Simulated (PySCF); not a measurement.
```xyz
5
charge 1, multiplicity 1
N    -0.0065    0.0013   -0.0011
H     0.8987   -0.4892    0.0139
H     0.1088    0.9208   -0.4501
H    -0.3432    0.1302    0.9634
H    -0.6904   -0.5563   -0.5317
```

What structure does this define?

The species is NH₄⁺. Its SMILES string is `[NH4+]`. This geometry has Td symmetry. Coordination: 1 N tetrahedral.

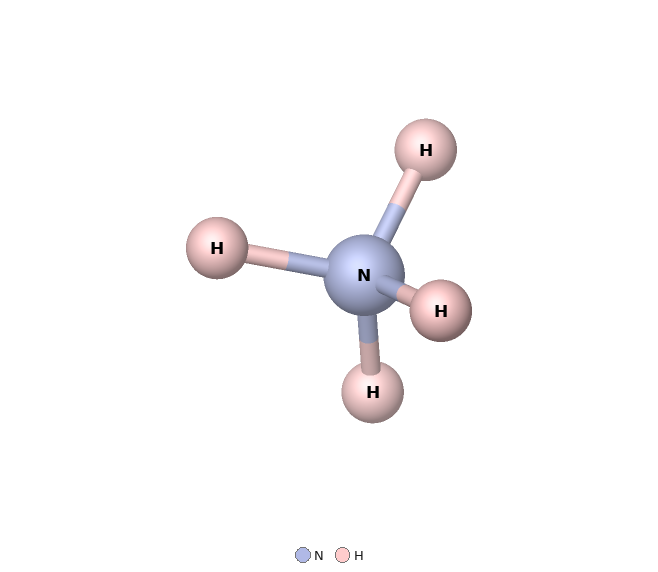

The picture comes from a calculation with PySCF.

Cost: the TDDFT B3LYP/def2-SVPD run behind this (5 atoms in its input) took 2.5 s on one thread (processor not recorded).
